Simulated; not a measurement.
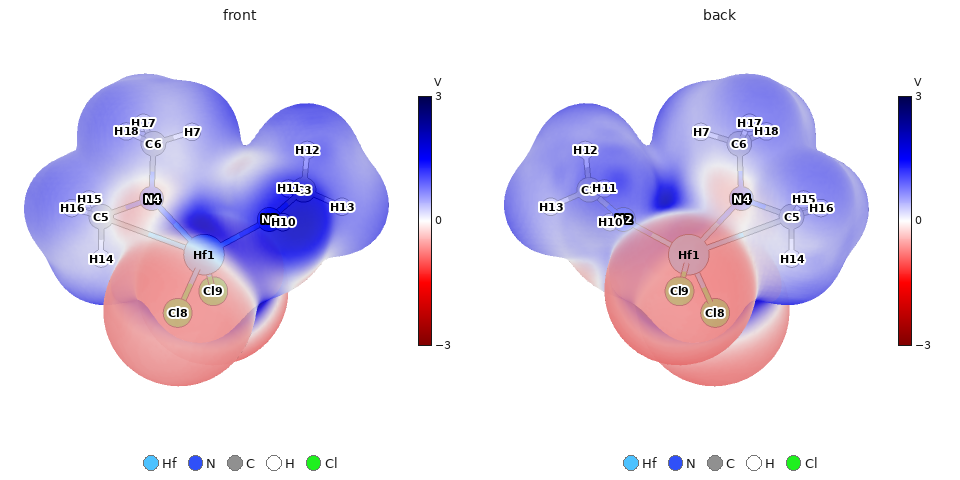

The picture shows: C₃H₁₀Cl₂HfN₂. The molecular electrostatic potential painted on the density surface at 0.002 e/bohr³, seen from the front and from behind; the colour scale runs from red (negative) to blue (positive).

The reactant side of a reaction path; geometry: PBE0-D4/def2-TZVP; core potentials replace the inner electrons of Hf.

These are results of an electronic-structure code, RKS PBE0-D4/def2-TZVPP, not measurements.

```xyz
18

Hf    0.3070   -1.3445   -0.0361
N     1.3380   -0.4898   -1.5291
C     0.7909    0.1411   -2.7160
N    -0.3949    0.1766    1.0636
C    -1.1872   -0.2487    2.1977
C    -0.2858    1.6076    0.9543
H     0.3175    1.8779    0.0863
Cl    1.7616   -2.6480    1.3054
Cl   -1.5769   -2.5071   -0.8957
H     2.3507   -0.4922   -1.5386
H    -0.3019    0.1034   -2.6920
H     1.0779    1.1962   -2.7898
H     1.1077   -0.3641   -3.6348
H    -1.2495   -1.3445    2.2514
H    -2.2179    0.1249    2.1352
H    -0.7516    0.0920    3.1463
H    -1.2734    2.0777    0.8462
H     0.1879    2.0418    1.8458
```

### Where is the surface potential most negative and most positive?

The most negative region (about −0.7 V, or −16 kcal/mol for a unit charge) lies over Cl8 and Cl9, the most positive (about +1.9 V, or +44 kcal/mol for a unit charge) over Hf1 and H10.

Timing: a run of the PBE0-D4/def2-TZVPP calculation behind this (18 atoms in its input) took 8 s of wall time on one NVIDIA H100 GPU, with 4 threads of AMD EPYC 7R13. Command: `dft run in.yaml --threads 4 --pin off --events-out ev --progress --plain --max-ram 66560MiB --backend cuda --devices 0, --max-vram 37GiB`. The host and GPU were shared, and the program was a development build.
